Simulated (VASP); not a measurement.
## Si: a series in a change of volume

Strain engineering needs slopes: what does a change of volume do to the lattice and the band edges of Si?

Main program and level: VASP 6.6.1; LDA; plane waves and PAW (Si), in the first sound run; inputs show where later runs differ.

## 1. Starting point

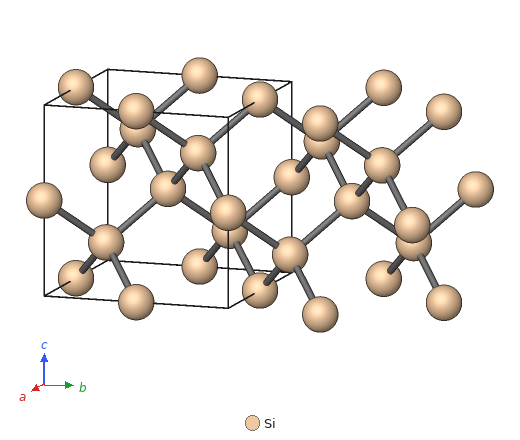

Start, viewed slightly off an axis; silicon light orange. 1×2×1 cells are drawn. This picture shows the conventional cell, with its axes. Some periodic images of atoms are drawn too.

Structure file:

```cif
data_structure
_symmetry_space_group_name_H-M 'Fd-3m:1'
_symmetry_Int_Tables_number 227
_cell_length_a 5.4310
_cell_length_b 5.4310
_cell_length_c 5.4310
_cell_angle_alpha 90.000
_cell_angle_beta 90.000
_cell_angle_gamma 90.000
_cell_volume 160.19
loop_
_atom_site_label
_atom_site_type_symbol
_atom_site_symmetry_multiplicity
_atom_site_Wyckoff_symbol
_atom_site_fract_x
_atom_site_fract_y
_atom_site_fract_z
_atom_site_occupancy
Si1 Si 8 b 0.00000 0.00000 0.50000 1
```

## 2. Relax the crystal, LDA

The series starts from the cell that this level prefers, so that zero strain is near zero stress.

This step took 2 runs in a row; the last is shown.

Level: LDA; plane waves and PAW (Si).

Contents of INCAR:

```
SYSTEM = Si
PREC = Accurate
ENCUT = 450
EDIFF = 1E-07
NELM = 120
ISMEAR = 0
SIGMA = 0.02
LREAL = .FALSE.
ALGO = Normal
GGA = CA
NBANDS = 10
LORBIT = 11
LWAVE = .FALSE.
LCHARG = .FALSE.
KPAR = 16
IBRION = 2
NSW = 40
ISIF = 3
EDIFFG = -0.005
POTIM = 0.4
```

Contents of POSCAR:

```
Si
1.0
    0.0000000000      2.7014008243      2.7014008243
    2.7014008243      0.0000000000      2.7014008243
    2.7014008243      2.7014008243      0.0000000000
Si
2
Direct
    0.0000000000      0.0000000000      0.0000000000
    0.2500000000      0.2500000000      0.2500000000
```

Contents of KPOINTS:

```
Automatic mesh
0
Gamma
10 10 10
0 0 0
```

The projector-augmented-wave data sets are Si (LDA family, release 64).

Run with:

```
> mpirun -np 16 vasp_std
```

Output:

```text
[banner, memory and clock lines left out]
running   16 mpi-ranks, on    1 nodes
[...]
|                                                                             |
|           W    W    AA    RRRRR   N    N  II  N    N   GGGG   !!!           |
|           W    W   A  A   R    R  NN   N  II  NN   N  G    G  !!!           |
|           W    W  A    A  R    R  N N  N  II  N N  N  G       !!!           |
|           W WW W  AAAAAA  RRRRR   N  N N  II  N  N N  G  GGG   !            |
|           WW  WW  A    A  R   R   N   NN  II  N   NN  G    G                |
|           W    W  A    A  R    R  N    N  II  N    N   GGGG   !!!           |
|                                                                             |
|     For optimal performance we recommend to set                             |
|       NCORE = 2 up to number-of-cores-per-socket                            |
|     NCORE specifies how many cores store one orbital (NPAR=cpu/NCORE).      |
|     This setting can greatly improve the performance of VASP for DFT.       |
[...]
|     Unfortunately you need to use the default for GW and RPA                |
|     calculations (for HF NCORE is supported but not extensively tested      |
|     yet).                                                                   |
|                                                                             |

 LDA part: xc-table for (Slater(with rela. corr.)+CA(PZ))
 , standard interpolation
 POSCAR, INCAR and KPOINTS ok, starting setup
[...]
entering main loop
       N       E                     dE             d eps       ncg     rms          rms(c)
DAV:   1     0.406882481713E+01    0.40688E+01   -0.29265E+03   940   0.545E+02
DAV:   2    -0.117240577802E+02   -0.15793E+02   -0.15019E+02  1370   0.817E+01
DAV:   3    -0.121866801231E+02   -0.46262E+00   -0.46172E+00  1156   0.123E+01
DAV:   4    -0.121903766434E+02   -0.36965E-02   -0.36960E-02  1228   0.142E+00
[...]
DAV:   9    -0.119190083082E+02    0.25935E-04   -0.21563E-04  1186   0.847E-02    0.615E-02
DAV:  10    -0.119190135502E+02   -0.52420E-05   -0.13933E-05  1080   0.238E-02    0.306E-02
DAV:  11    -0.119190134771E+02    0.73134E-07   -0.75385E-07  1174   0.511E-03
   1 F= -.11919013E+02 E0= -.11919013E+02  d E =-.119190E+02
[...]
reached required accuracy - stopping structural energy minimisation
```

Run time: 2.2 s. Hardware: 16 MPI ranks of Intel Xeon 6975P-C (Granite Rapids), shared host; peak memory 2.2 GiB; 18 s of CPU time.

Lines that name or quote the potential files are left out of all logs, and their timing lines are given in words.

OUTCAR, selected parts (step 2):

```text
  Total        0.0006490      0.0006490      0.0006490      0.0000000      0.0000000      0.0000000
  in kB        0.0263728      0.0263728      0.0263728      0.0000000      0.0000000      0.0000000
  external PRESSURE =       0.0263728 kB  Pullay stress =       0.0000000 kB

 POSITION                                       TOTAL-FORCE (eV/Angst)
 -----------------------------------------------------------------------------------
      0.00000      0.00000      0.00000        -0.000000     -0.000000     -0.000000
      1.35070      1.35070      1.35070         0.000000      0.000000      0.000000
 -----------------------------------------------------------------------------------
    total drift:                                0.000000      0.000000     -0.000000

  FREE ENERGIE OF THE ION-ELECTRON SYSTEM (eV)
  ---------------------------------------------------
  free  energy   TOTEN  =       -11.9190134771 eV

  energy  without entropy=      -11.9190134771  energy(sigma->0) =      -11.91901348

 reached required accuracy - stopping structural energy minimisation

[... 3 further parts left out ...]
[key lines of the parts left out:]
E-fermi :   6.0354
```

This run gave:

| Property | Result |
| --- | --- |
| energy(sigma→0) of the program | -11.9190 eV |
| stress, compression positive | xx, yy, zz 0.00, 0.00, 0.00 GPa |
| volume | 39.427 Å³ |
| ionic steps | 1 |

## 3. Relax at fixed volume, LDA

One member in full: the volume is scaled by 1.045, and the cell is held.

Level: LDA; plane waves and PAW (Si).

Edit INCAR of step 2 so:

```diff
@@ -14,7 +14,8 @@
 LCHARG = .FALSE.
-KPAR = 16
+KPAR = 4
 IBRION = 2
 NSW = 40
-ISIF = 3
-EDIFFG = -0.005
+ISIF = 2
+EDIFFG = -0.004
 POTIM = 0.4
+MAXMIX = 40
```

Contents of POSCAR:

```
Si
1.0
    0.0000000000      2.7413287755      2.7413287755
    2.7413287755      0.0000000000      2.7413287755
    2.7413287755      2.7413287755      0.0000000000
Si
2
Direct
    0.0000000000      0.0000000000      0.0000000000
    0.2500000000      0.2500000000      0.2500000000
```

KPOINTS is that of step 2.

Run with:

```
> mpirun -np 4 vasp_std
```

Output:

```text
[banner, memory and clock lines left out]
running    4 mpi-ranks, on    1 nodes
[...]
LDA part: xc-table for (Slater(with rela. corr.)+CA(PZ))
 , standard interpolation
 POSCAR, INCAR and KPOINTS ok, starting setup
[...]
entering main loop
       N       E                     dE             d eps       ncg     rms          rms(c)
DAV:   1     0.316870521412E+01    0.31687E+01   -0.29443E+03   948   0.548E+02
DAV:   2    -0.117168500026E+02   -0.14886E+02   -0.14004E+02  1322   0.773E+01
DAV:   3    -0.121365193635E+02   -0.41967E+00   -0.41887E+00  1230   0.116E+01
DAV:   4    -0.121394041167E+02   -0.28848E-02   -0.28844E-02  1178   0.119E+00
[...]
DAV:   9    -0.118968816610E+02    0.23991E-04   -0.19388E-04  1156   0.807E-02    0.593E-02
DAV:  10    -0.118968875416E+02   -0.58806E-05   -0.12792E-05  1090   0.231E-02    0.267E-02
DAV:  11    -0.118968874870E+02    0.54581E-07   -0.63115E-07  1138   0.468E-03
   1 F= -.11896887E+02 E0= -.11896887E+02  d E =-.118969E+02
[...]
reached required accuracy - stopping structural energy minimisation
```

Elapsed: 3.4 s, on 4 MPI ranks; peak memory 0.5 GiB; 8.1 s of CPU time.

OUTCAR, selected parts (step 3):

```text
  Total       -0.9958458     -0.9958458     -0.9958458     -0.0000000      0.0000000     -0.0000000
  in kB      -38.7248121    -38.7248121    -38.7248121     -0.0000000      0.0000000     -0.0000000
  external PRESSURE =     -38.7248121 kB  Pullay stress =       0.0000000 kB

 POSITION                                       TOTAL-FORCE (eV/Angst)
 -----------------------------------------------------------------------------------
      0.00000      0.00000      0.00000        -0.000000     -0.000000     -0.000000
      1.37066      1.37066      1.37066         0.000000      0.000000      0.000000
 -----------------------------------------------------------------------------------
    total drift:                                0.000000      0.000000     -0.000000

  FREE ENERGIE OF THE ION-ELECTRON SYSTEM (eV)
  ---------------------------------------------------
  free  energy   TOTEN  =       -11.8968874870 eV

  energy  without entropy=      -11.8968874870  energy(sigma->0) =      -11.89688749

[... 2 parts as in an earlier step ...]

[... 2 further parts left out ...]
[key lines of the parts left out:]
E-fermi :   5.6383
```

This run gave:

* energy(sigma→0) of the program: -11.8969 eV
* stress, compression positive: xx, yy, zz -3.87, -3.87, -3.87 GPa
* ionic steps: 1

## 4. Band edges, TB-mBJ with spin-orbit coupling

Short lines in KPOINTS_OPT sample the zone centre along and across the axis, for masses, and the other valleys.

Level: TB-mBJ, spin-orbit coupling; plane waves and PAW (Si).

Contents of INCAR:

```
SYSTEM = Si
PREC = Accurate
ENCUT = 450
EDIFF = 1E-06
NELM = 150
ISMEAR = 0
SIGMA = 0.02
LREAL = .FALSE.
ALGO = Normal
METAGGA = MBJ
LASPH = .TRUE.
LNONCOLLINEAR = .TRUE.
MAGMOM = 0 0 0 0 0 0
NBANDS = 18
GGA_COMPAT = .FALSE.
LSORBIT = .TRUE.
LWAVE = .FALSE.
LCHARG = .FALSE.
KPAR = 4
```

POSCAR is that of step 3.

Contents of KPOINTS:

```
Automatic mesh
0
Gamma
8 8 8
0 0 0
```

Contents of KPOINTS_OPT:

```
Line mode
6
Line-mode
Reciprocal
  0.00000000   0.00000000   0.00000000
  0.02181480   0.02181480   0.00000000

  0.00000000   0.00000000   0.00000000
 -0.00000000  -0.02181480  -0.02181480

  0.31000000   0.31000000   0.00000000
  0.50000000   0.50000000   0.00000000

  0.00000000   0.31000000   0.31000000
  0.00000000   0.50000000   0.50000000

  0.45000000   0.45000000   0.45000000
  0.50000000   0.50000000   0.50000000

  0.45000000   0.00000000   0.00000000
  0.50000000   0.00000000   0.00000000

  0.42500000   0.42500000   0.00000000
  0.42500000   0.44681480   0.02181480

  0.50000000   0.50000000   0.50000000
  0.48457461   0.51542539   0.50000000
```

Run with:

```
> mpirun -np 4 vasp_ncl
```

Output:

```text
[banner, memory and clock lines left out]
running    4 mpi-ranks, on    1 nodes
[...]
|                                                                             |
|               ----> ADVICE to this user running VASP <----                  |
|                                                                             |
|     You enforced a specific xc type in the INCAR file but a different       |
|     [... a line on the potential file left out ...]
|     I HOPE YOU KNOW WHAT YOU ARE DOING!                                     |
|                                                                             |

 LDA part: xc-table for (None), standard interpolation
 POSCAR, INCAR and KPOINTS ok, starting setup
[...]
entering main loop
       N       E                     dE             d eps       ncg     rms          rms(c)
DAV:   1     0.386207041788E+01    0.38621E+01   -0.25871E+03  1044   0.627E+02
DAV:   2    -0.158064732751E+02   -0.19669E+02   -0.17895E+02  1378   0.106E+02
DAV:   3    -0.166046200792E+02   -0.79815E+00   -0.78899E+00  1340   0.182E+01
DAV:   4    -0.166111455234E+02   -0.65254E-02   -0.65215E-02  1304   0.207E+00
[...]
DAV:  27    -0.141039909306E+02    0.15073E-05   -0.32588E-12   582   0.126E-05    0.692E-06
DAV:  28    -0.141039898776E+02    0.10530E-05    0.33453E-13   580   0.103E-05    0.245E-06
DAV:  29    -0.141039904240E+02   -0.54638E-06    0.14894E-13   576   0.692E-06
   1 F= -.14103990E+02 E0= -.14103990E+02  d E =-.233493E-14  mag=    -0.0000    -0.0000    -0.0000
 Start KPOINTS_OPT (optional k-point list driver)
k-point batch [1-29\48]
       N       E                     dE             ncg
DAV:   1     0.958977564007E+03   -0.28745E+04     1044
DAV:   2     0.293990124385E+03   -0.66499E+03     1424
DAV:   3     0.265255921344E+03   -0.28734E+02     1322
DAV:   4     0.264991513828E+03   -0.26441E+00     1284
DAV:   5     0.264988022278E+03   -0.34916E-02     1326
DAV:   6     0.264987951155E+03   -0.71122E-04     1366
DAV:   7     0.264987949185E+03   -0.19707E-05     1124
DAV:   8     0.264987949118E+03   -0.66311E-07      886
k-point batch [30-48\48]
       N       E                     dE             ncg
DAV:   1     0.289820278304E+04   -0.38324E+04      684
DAV:   2     0.249993385847E+04   -0.39827E+03      884
DAV:   3     0.248443356720E+04   -0.15500E+02      918
DAV:   4     0.248431238575E+04   -0.12118E+00      848
DAV:   5     0.248431131230E+04   -0.10734E-02      866
DAV:   6     0.248431129951E+04   -0.12788E-04      856
DAV:   7     0.248431129936E+04   -0.15153E-06      714
```

Wall time 54 s (4 MPI ranks); peak memory 1.1 GiB; 2.4 min of CPU time.

Parts of OUTCAR (step 4):

```text
  LATTYP: Found a face centered cubic cell.
 ALAT       =     5.4826575510

 Subroutine GETGRP returns: Found 48 space group operations
 (whereof 24 operations were pure point group operations)

The static configuration has the point symmetry T_d .
 The point group associated with its full space group is O_h .

 Found     29 irreducible k-points:

   k-points           NKPTS =     29   k-points in BZ     NKDIM =     29   number of bands    NBANDS=     18

   dimension x,y,z NGX =    28 NGY =   28 NGZ =   28
   dimension x,y,z NGXF=    56 NGYF=   56 NGZF=   56

   ENCUT  =  450.0 eV  33.07 Ry    5.75 a.u.   6.71  6.71  6.71*2*pi/ulx,y,z

   NELECT =       8.0000    total number of electrons

 E-fermi :   5.2720

 k-point     1 :       0.0000    0.0000    0.0000
  band No.  band energies     occupation
    ...
      4       5.1288      1.00000
      5       5.1747      1.00000
      6       5.1747      1.00000
      7       5.1747      1.00000
      8       5.1747      1.00000
      9       8.3271      0.00000
     10       8.3271      0.00000
     11       8.3614      0.00000
     12       8.3614      0.00000
     13       8.3614      0.00000
    ...

 k-point     2 :       0.1250    0.0000    0.0000
  band No.  band energies     occupation
    ...
      4       3.7174      1.00000
      5       4.8978      1.00000
      6       4.8978      1.00000
      7       4.9279      1.00000
      8       4.9279      1.00000
      9       8.2440      0.00000
     10       8.2440      0.00000
     11       8.7294      0.00000
     12       8.7294      0.00000
     13       8.7525      0.00000
    ...

  Total       23.3503473     23.3503473     23.3503473     -0.0000000      0.0000000     -0.0000000
  in kB      908.0098421    908.0098421    908.0098421     -0.0000000      0.0000000     -0.0000000
  external PRESSURE =     908.0098421 kB  Pullay stress =       0.0000000 kB

 POSITION                                       TOTAL-FORCE (eV/Angst)
 -----------------------------------------------------------------------------------
      0.00000      0.00000      0.00000        -0.000000     -0.000000     -0.000000
      1.37066      1.37066      1.37066         0.000000      0.000000      0.000000
 -----------------------------------------------------------------------------------
    total drift:                                0.000000     -0.000000     -0.000000

  FREE ENERGIE OF THE ION-ELECTRON SYSTEM (eV)
  ---------------------------------------------------
  free  energy   TOTEN  =       -14.1039904240 eV

  energy  without entropy=      -14.1039904240  energy(sigma->0) =      -14.10399042

 Spin-Orbit-Coupling matrix elements
 Ion:    1  E_soc:     -0.0003228
 Ion:    2  E_soc:     -0.0003228

[... 1 part as in an earlier step ...]

[... 7 further parts left out ...]
```

## 5. Band edges, r2SCAN

Short lines in KPOINTS_OPT sample the zone centre along and across the axis, for masses, and the other valleys.

Level: r2SCAN; plane waves and PAW (Si).

Contents of INCAR:

```
SYSTEM = Si
PREC = Accurate
ENCUT = 450
EDIFF = 1E-06
NELM = 100
ISMEAR = 0
SIGMA = 0.02
LREAL = .FALSE.
ALGO = Normal
METAGGA = R2SCAN
LASPH = .TRUE.
NBANDS = 9
LWAVE = .FALSE.
LCHARG = .FALSE.
KPAR = 4
```

POSCAR is that of step 4.

KPOINTS is that of step 4.

KPOINTS_OPT is that of step 4.

Run with:

```
> mpirun -np 4 vasp_std
```

Output:

```text
[banner, memory and clock lines left out]
running    4 mpi-ranks, on    1 nodes
[...]
[... a notice as in an earlier step ...]

 LDA part: xc-table for (None), standard interpolation
 POSCAR, INCAR and KPOINTS ok, starting setup
[...]
entering main loop
       N       E                     dE             d eps       ncg     rms          rms(c)
DAV:   1    -0.646992663540E+02   -0.64699E+02   -0.30123E+03   522   0.616E+02
DAV:   2    -0.805035457209E+02   -0.15804E+02   -0.15079E+02   790   0.811E+01
DAV:   3    -0.808453844740E+02   -0.34184E+00   -0.34150E+00   681   0.121E+01
DAV:   4    -0.808474759131E+02   -0.20914E-02   -0.20914E-02   766   0.108E+00
[...]
DAV:  10    -0.797030029877E+02   -0.37212E-04   -0.24706E-05   624   0.431E-02    0.669E-03
DAV:  11    -0.797030055215E+02   -0.25338E-05   -0.11821E-06   636   0.877E-03    0.321E-03
DAV:  12    -0.797030060632E+02   -0.54164E-06   -0.25287E-08   338   0.135E-03
   1 F= -.79703006E+02 E0= -.79703006E+02  d E =-.458840E-15
 Start KPOINTS_OPT (optional k-point list driver)
k-point batch [1-29\48]
       N       E                     dE             ncg
DAV:   1     0.872195156112E+03   -0.35690E+04      522
DAV:   2     0.299956702013E+03   -0.57224E+03      785
DAV:   3     0.284573452722E+03   -0.15383E+02      691
DAV:   4     0.284477872399E+03   -0.95580E-01      707
DAV:   5     0.284476672291E+03   -0.12001E-02      710
DAV:   6     0.284476662477E+03   -0.98140E-05      765
DAV:   7     0.284476662415E+03   -0.62178E-07      639
k-point batch [30-48\48]
       N       E                     dE             ncg
DAV:   1     0.293709054281E+04   -0.40902E+04      342
DAV:   2     0.261678821244E+04   -0.32030E+03      449
DAV:   3     0.261081885680E+04   -0.59694E+01      499
DAV:   4     0.261079979776E+04   -0.19059E-01      483
DAV:   5     0.261079977376E+04   -0.23997E-04      475
DAV:   6     0.261079977369E+04   -0.65314E-07      522
```

The job ended after 15 s (4 MPI ranks; peak memory 0.58 GiB; 40 s of CPU time).

OUTCAR, selected parts (step 5):

```text
  Total       -0.6840657     -0.6840657     -0.6840657      0.0000000      0.0000000      0.0000000
  in kB      -26.6008205    -26.6008205    -26.6008205      0.0000000      0.0000000      0.0000000
  external PRESSURE =     -26.6008205 kB  Pullay stress =       0.0000000 kB

  FREE ENERGIE OF THE ION-ELECTRON SYSTEM (eV)
  ---------------------------------------------------
  free  energy   TOTEN  =       -79.7030060632 eV

  energy  without entropy=      -79.7030060632  energy(sigma->0) =      -79.70300606

[... 2 parts as in an earlier step ...]

[... 2 further parts left out ...]
[key lines of the parts left out:]
E-fermi :   5.6408
```

Numbers from this step:

* energy(sigma→0) of the program: -79.7030 eV
* stress, compression positive: xx, yy, zz -2.66, -2.66, -2.66 GPa

The run ends at a pressure of -2.66 GPa.

(Continued in part 2 of 2.)

[Lines on the potential files, build, host, timing and source positions are cut from VASP's logs without a mark.]

[Logs are printed without paths, hosts, clocks, repeated set-up lines and the standing remarks that a program may print on its own settings, such as how far it seeks lower states.]

[Hosts, paths, dates, database ids (printed as entryN), source tags and the programs' standing remarks are cut or masked in the printed files.]

[In band tables of VASP the shares of atoms and orbitals are scaled to a sum of 1 inside the atoms' spheres.]
